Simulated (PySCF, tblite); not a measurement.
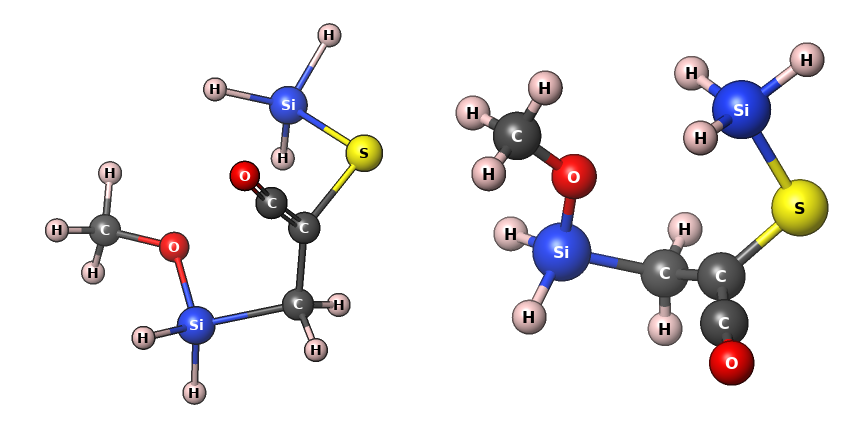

Both panels show the same species.

The computed structure is the end point of a GFN2-xTB optimisation. A GFN2-xTB frequency run at this geometry shows a minimum.

**What is the molecular formula?**

C₄H₁₀O₂SSi₂, 19 atoms: 4 carbon, 10 hydrogen, 2 oxygen, 1 sulfur and 2 silicon.

**What is its SMILES?**

CO[SiH2]CC(=C=O)S[SiH3]

**What is the point group of this geometry?**

C1.

**Count the bonded pairs by element.**

5 C–H, 5 Si–H, 2 C–O, 2 C–C, 1 O–Si, 1 C–Si, 1 C–S, 1 S–Si.

**Name some functional groups or characteristic bonds that it holds.**

Among them: Si–H bond, Si–O bond.

More results for the same structure follow; atom numbers are the same in all pictures, views and colours differ.

### Shape

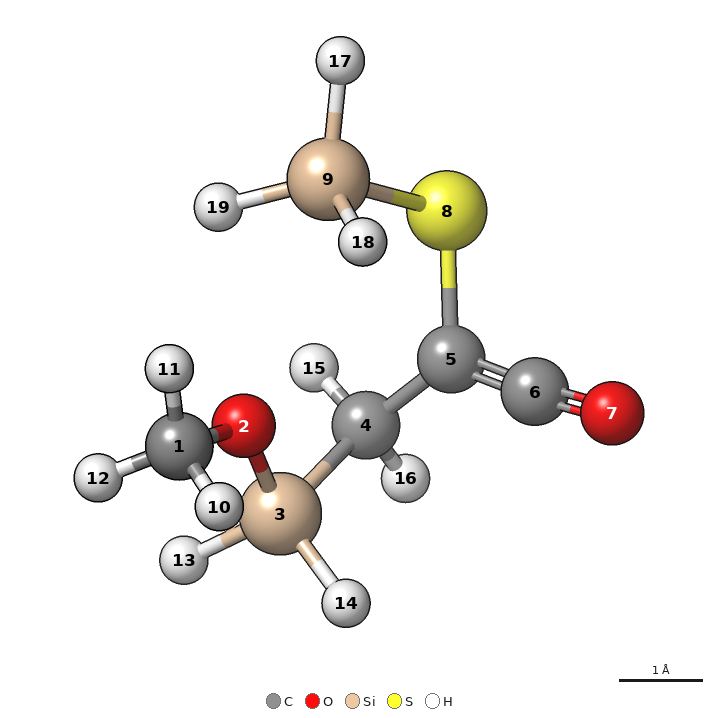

The atoms are numbered. A GFN2-xTB frequency run at this geometry shows a minimum.

Which atoms are bonded, and how long are the bonds? Leave out bonds to hydrogen.

| bond | length (Å) | order |
| --- | --- | --- |
| C1–O2 | 1.398 | single |
| O2–Si3 | 1.625 | single |
| Si3–C4 | 1.901 | single |
| C4–C5 | 1.495 | single |
| C5–C6 | 1.295 | double |
| C5–S8 | 1.798 | single |
| C6–O7 | 1.169 | double |
| S8–Si9 | 2.157 | single |

### Electronic properties

A GFN2-xTB frequency run at this geometry shows a minimum. Level of theory: PBE0/pcSseg-1, gas phase (PySCF 2.14.0).

**What is the HOMO energy (Kohn–Sham orbital)?**

−6.36 eV.

**What is the LUMO energy (Kohn–Sham orbital)?**

−1.38 eV.

**Estimate the dipole moment.**

3.64 D.

### NMR shielding

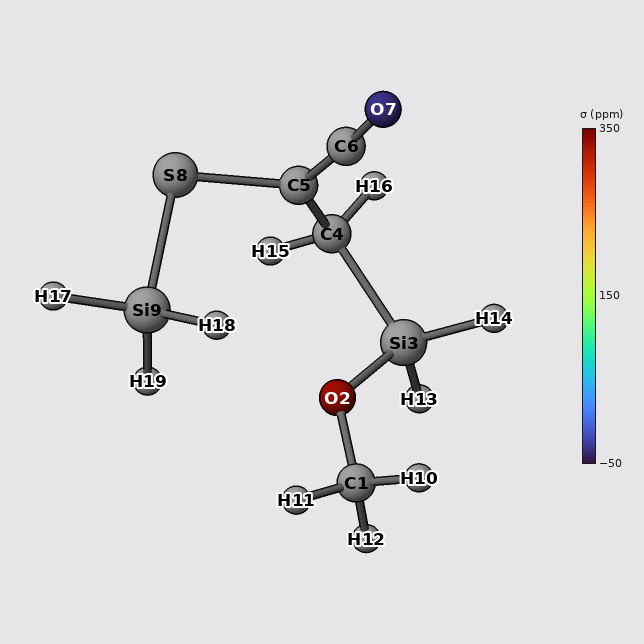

Atoms are coloured by their isotropic NMR shieldings (O only, the others grey). A GFN2-xTB frequency run at this geometry shows a minimum. Level of theory: GIAO PBE0/pcSseg-1 NMR shielding, non-relativistic, gas phase (PySCF 2.14.0).

List the isotropic NMR shieldings of the O atoms.

```csv
atom,σ (ppm)
O2,334.1
O7,−32.2
```

### Quadrupole coupling

A GFN2-xTB frequency run at this geometry shows a minimum. Electric field gradients from the ground-state density, PBE0/pcSseg-1 (PySCF 2.14.0), non-relativistic apart from any core potentials.

Give the largest field-gradient component, the quadrupole coupling constant and the asymmetry for 17O at O2 (Q = −25.6 mb), 17O at O7 (Q = −25.6 mb), 33S at S8 (Q = −67.81 mb), 2H at H10 (Q = 2.86 mb), 2H at H11 (Q = 2.86 mb), 2H at H12 (Q = 2.86 mb), 2H at H13 (Q = 2.86 mb).

| atom | V_zz (a.u.) | e²qQ/h (MHz) | η |
| --- | --- | --- | --- |
| O2 | 1.718 | −10.34 | 0.44 |
| O7 | −1.131 | 6.80 | 0.29 |
| S8 | −2.404 | 38.3 | 1.00 |
| H10 | 0.297 | 0.200 | 0.08 |
| H11 | 0.302 | 0.203 | 0.08 |
| H12 | 0.297 | 0.200 | 0.08 |
| H13 | 0.157 | 0.106 | 0.03 |

The geometry is semi-empirical. Around Si such bond lengths and angles can be off by a tenth of an ångström or more and by several degrees, and values that hang on the shape move with them.

Wall times with 19 atoms in the input: PBE0/pcSseg-1 NMR shielding in PySCF, 1.7 min, on one thread of Arm Neoverse N1. Time covers all that its run computed. The hosts were shared with other jobs, which can slow a run.
